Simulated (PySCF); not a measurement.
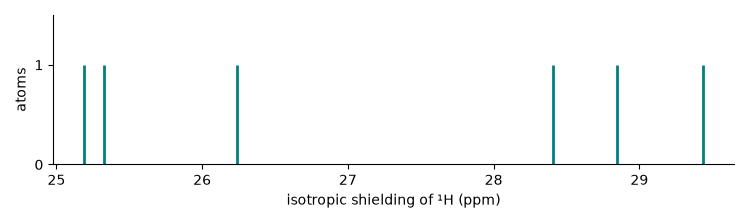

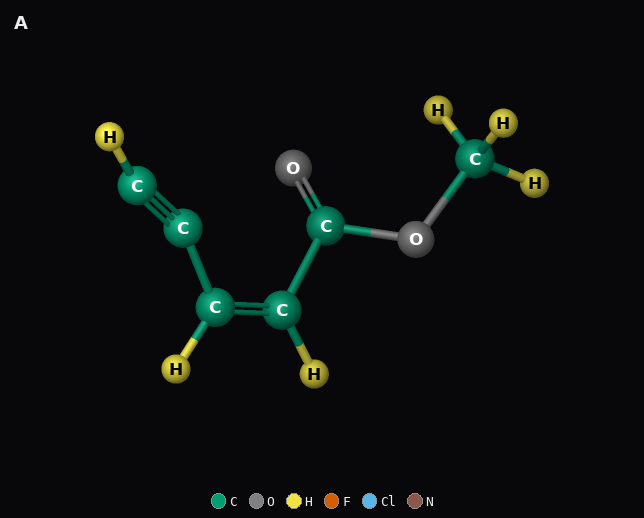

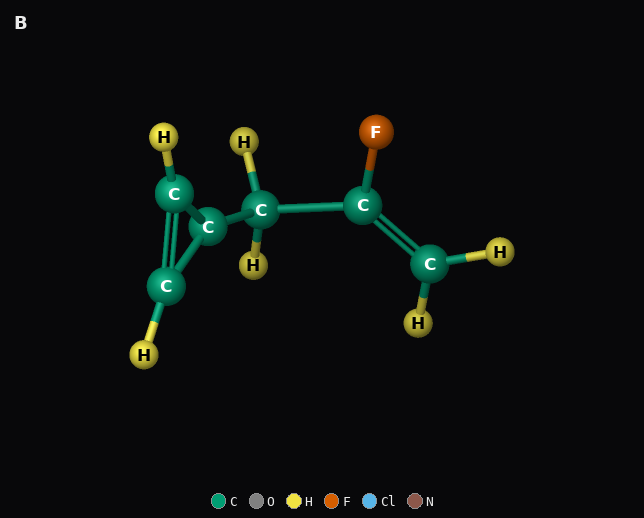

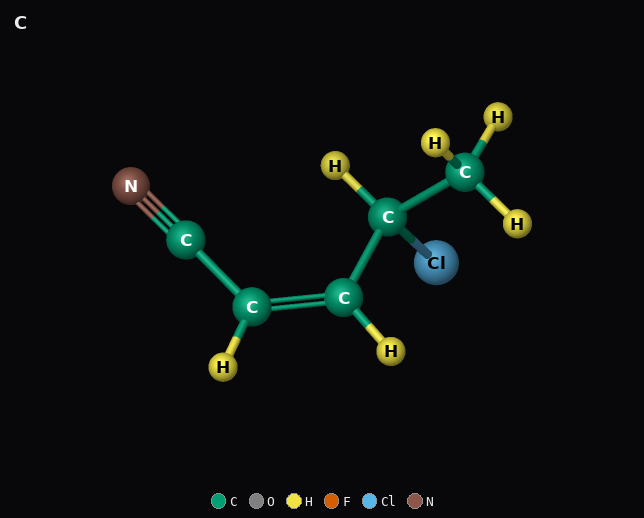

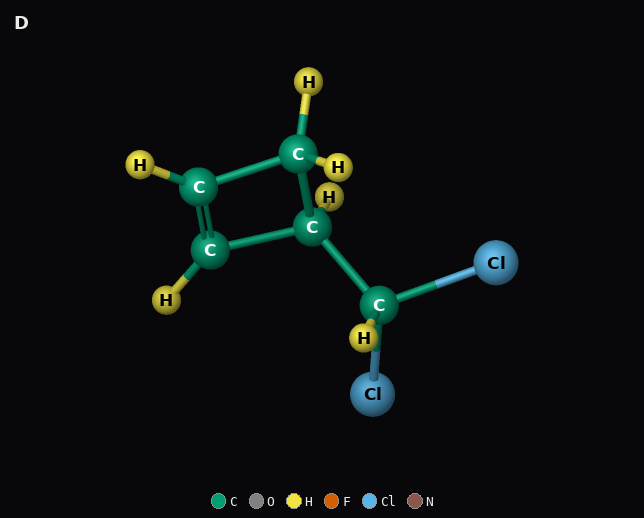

The sticks are computed shieldings of one of the molecules, for one fixed geometry (GFN2-xTB) with near-equal lines merged to their mean. Low shielding means a high chemical shift. Method: GIAO PBE0/pcSseg-1 NMR shielding, non-relativistic, gas phase (PySCF 2.14.0).

Question: Match the spectrum to a structure.

Answer: D, `ClC(Cl)[C@H]1C=CC1`. Its 6 H atoms give lines at 25.19, 25.33, 26.24, 28.41, 28.85, 29.44 ppm.

Run times: 4 timed runs behind this (PBE0/pcSseg-1 NMR shielding; inputs of 13 to 14 atoms) needed 12 to 29 s of wall time each, on one thread of Arm Neoverse N1 or Arm Neoverse V2. The hosts were shared, so the times are rough.
